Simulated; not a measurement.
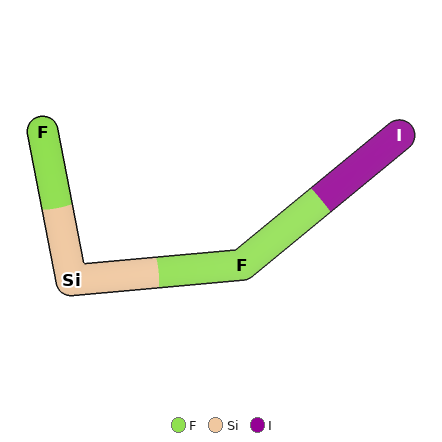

Stick drawing of a structure.

The species has charge +1 and is a spin singlet. The computed structure is the end point of a PBE-D4/def2-SVP optimisation. No frequency run is at hand to confirm it as a minimum.

Identify the structure.

It has 4 atoms: 1 silicon, 1 iodine and 2 fluorine (SiIF2(+)). The point group is Cs. All atoms lie on one plane. Coordination: 1 Si bent; 1 F bent.

The calculation behind this (4 atoms in its input) took 17 s on 2 threads of Intel Xeon Platinum 8488C. The host was shared, so the time is rough. The program was a development build.
